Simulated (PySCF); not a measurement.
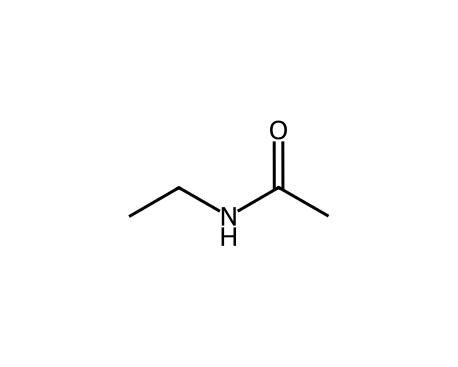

Skeletal drawing of a molecule.

Question: Write the SMILES.

Answer: CCNC(C)=O

Question: Give the formula, hydrogens included.

Answer: C4H9NO.

Question: An optimisation with GFN2-xTB gave a structure of which point group?

Answer: C1. Other conformers may differ.

The parts below concern this one geometry. Atoms keep their numbers from picture to picture. The geometry was computed by an optimisation with GFN2-xTB. No frequency run is at hand to confirm it as a minimum.

### Shape

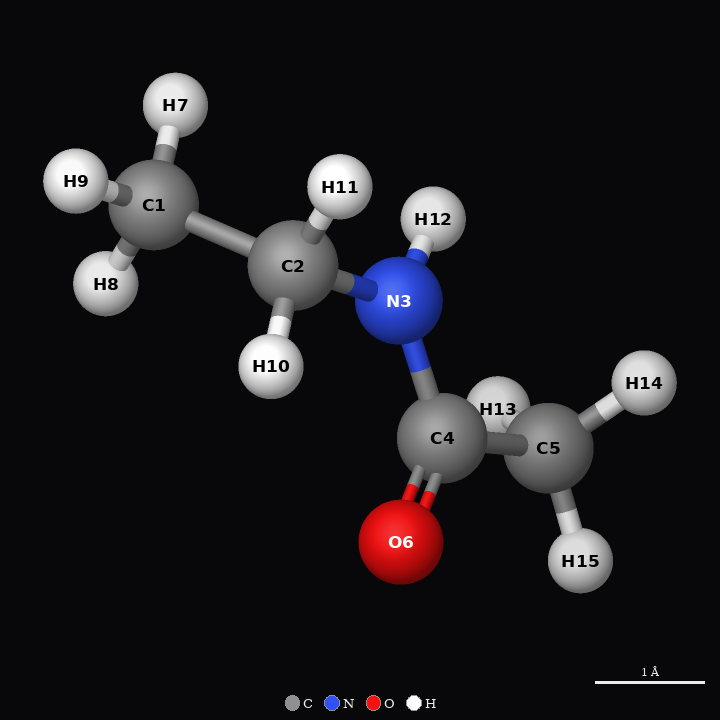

The atoms are numbered. No frequency run is at hand to confirm it as a minimum.

Question: Describe the coordination of atom 2.

Answer: C2 has 4 neighbours (C1 at 1.53, N3 at 1.45, H10 at 1.09, H11 at 1.10 Å); the arrangement is tetrahedral.

Question: What is the geometry at N3?

Answer: N3 has 3 neighbours (C2 at 1.45, C4 at 1.35, H12 at 1.01 Å); the arrangement is trigonal planar.

Question: Describe the coordination of atom 1.

Answer: C1 has 4 neighbours (C2 at 1.53, H7 at 1.09, H8 at 1.09, H9 at 1.09 Å); the arrangement is tetrahedral.

Question: How are the neighbours of atom 5 arranged?

Answer: C5 has 4 neighbours (C4 at 1.52, H13 at 1.09, H14 at 1.09, H15 at 1.09 Å); the arrangement is tetrahedral.

Question: What is the dihedral angle C2–N3–C4–O6?

Answer: 4° in size, that is syn (eclipsed).

### Dipole moment

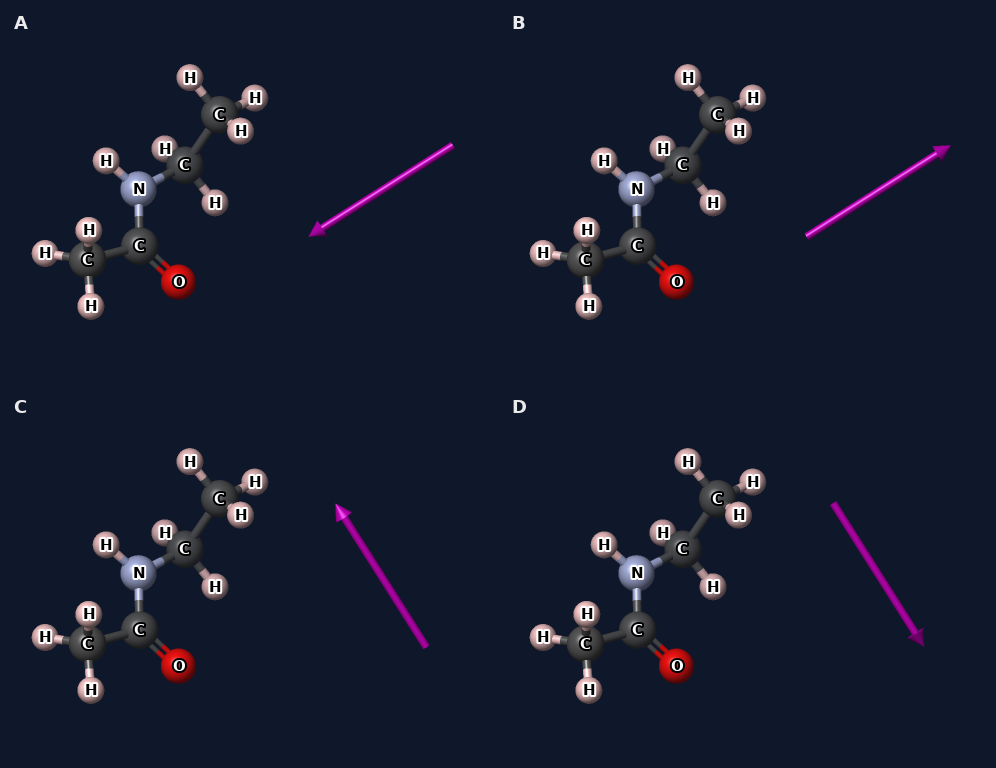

The same molecule four times, each with an arrow. No frequency run is at hand to confirm it as a minimum. Properties computed with PBE0/pcSseg-1, gas phase (PySCF 2.14.0).

Question: Which arrow points along the dipole moment, from the negative to the positive end?

Answer: C. The dipole moment is 3.82 D.

### NMR shielding

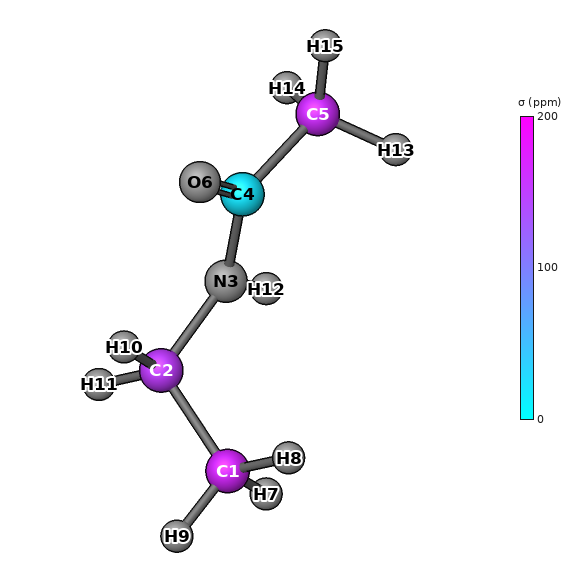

Atoms are coloured by their isotropic NMR shieldings (C only, the others grey). No frequency run is at hand to confirm it as a minimum. Level of theory: GIAO PBE0/pcSseg-1 NMR shielding, non-relativistic, gas phase (PySCF 2.14.0).

List the isotropic NMR shieldings of the C atoms.

```csv
atom,σ (ppm)
C1,167.8
C2,151.3
C4,19.0
C5,162.6
```

### Quadrupole coupling

No frequency run is at hand to confirm it as a minimum. Electric field gradients from the ground-state density, PBE0/pcSseg-1 (PySCF 2.14.0), non-relativistic apart from any core potentials.

Give the largest field-gradient component, the quadrupole coupling constant and the asymmetry for 14N at N3 (Q = 20.44 mb), 17O at O6 (Q = −25.6 mb), 2H at H7 (Q = 2.86 mb), 2H at H8 (Q = 2.86 mb).

| atom | V_zz (a.u.) | e²qQ/h (MHz) | η |
| --- | --- | --- | --- |
| N3 | −1.002 | −4.81 | 0.07 |
| O6 | −1.611 | 9.69 | 0.01 |
| H7 | 0.313 | 0.210 | 0.03 |
| H8 | 0.314 | 0.211 | 0.02 |

Timing: the PBE0/pcSseg-1 NMR shielding run behind this (15 atoms in its input) took 14 s (wall time) on one thread (processor not recorded).
